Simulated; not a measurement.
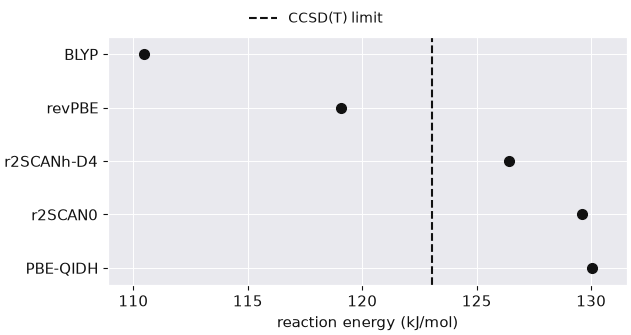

Electronic reaction energy of Si₂H₆TeO (O[SiH]([SiH3])[TeH]) + C₂H₃FO (FC1CO1) → C₂H₃FOTe (FC1([TeH])CO1) + Si₂H₆O (O[SiH2][SiH3]) (SMILES in brackets) at several levels (functionals in def2-TZVPP unless a basis is named), isolated molecules at PBE0-D4 triple-zeta geometries, minima by their frequencies, no zero-point or thermal terms. The line is frozen-core CCSD(T) at the basis limit (MP2 extrapolated from triple and quadruple zeta, plus CCSD(T) less MP2 in a smaller set). PBE-QIDH holds a correlation term that converges slowly with the basis, so part of the distance to the limit is basis error. No dispersion term is added to BLYP, revPBE, r2SCAN0 and PBE-QIDH. Core potentials past Kr.

Q: What range do the values span, the line included?

A: From 110.5 kJ/mol (BLYP) to 130.0 kJ/mol (PBE-QIDH).

Q: Which level comes closest to the line (CCSD(T) limit), and which misses most?

A: Closest r2SCANh-D4 (126.4 kJ/mol), against 123.0 kJ/mol; farthest BLYP (110.5 kJ/mol).

Caveats: outer-core shells are correlated without core-valence functions, which makes the correlated values less sure; spin-orbit coupling is left out, and with Te it can shift these values.
